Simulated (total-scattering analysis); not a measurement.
# Neighbours and bond angles in liquid BeF₂

The sample is liquid BeF₂ at 1100 K, 72 atoms in a periodic box. The method: ab initio molecular dynamics, DFT, PBE, plane waves, PAW, Langevin thermostat, no spin, fixed volume, run in the unnamed code. The density is 2.15 g/cm³, the mean pressure 3.6 GPa. All curves are averages over 1.5 ps. Such a short run of a small cell gives bond lengths well, but not slow rearrangements or the number of rare bonds. How it was made: a classical melt of SiO2 with the elements renamed and the cell rescaled, rescaled to the set density and run at 1430 K first.

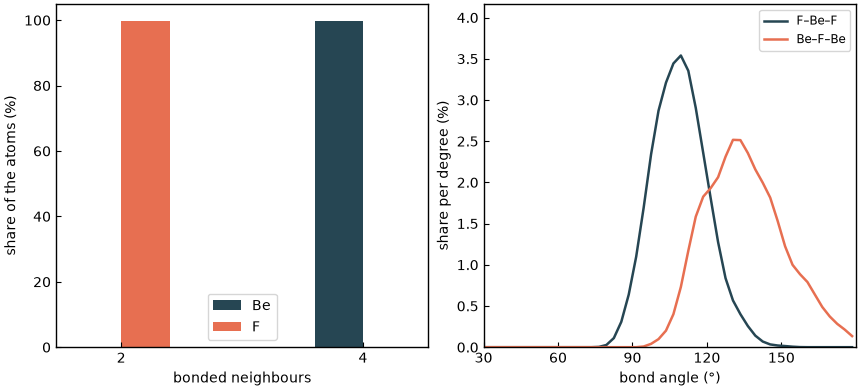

Two atoms count as bonded up to 2.14 Å for Be–F, the first minimum of their pair function; no other pairs are counted. Nearly all Be atoms have four neighbours. Nearly all F atoms have two neighbours. The F–Be–F angle is most often about 109°, near the 109.5° in a regular tetrahedron. The Be–F–Be angle is most often about 131°.

Values given without a source come from calculations.

Measured cost: 86 min on 4 threads of Arm Neoverse V1, shared host (unnamed code, dynamics of 1318 steps, PBE, BeF2, 72 atoms, k-mesh 1×1×1, cutoff 420 eV).
